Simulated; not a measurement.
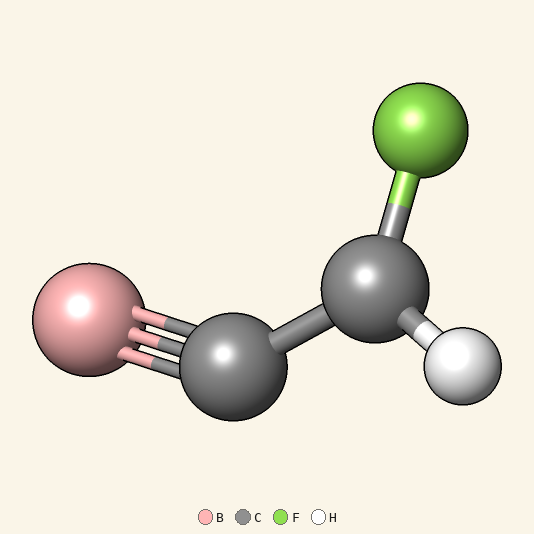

The species has charge +1 and is a spin singlet. The geometry was computed by an optimisation with PBE0-D4/def2-TZVP. No frequency run is at hand to confirm it as a minimum. Properties computed with RKS PBE0-D4/def2-TZVPP.

Computed properties:

The species is C₂HBF⁺ (`B#C[CH+]F`).
- HOMO energy (Kohn–Sham orbital): −14.88 eV
- LUMO energy (Kohn–Sham orbital): −12.41 eV
- HOMO–LUMO gap: 2.47 eV

Cost: the PBE0-D4/def2-TZVPP run behind this (5 atoms in its input) took 0.75 s of wall time on 2 threads of Intel Xeon 6975P-C. The host was shared, so the time is rough. The program was a development build.
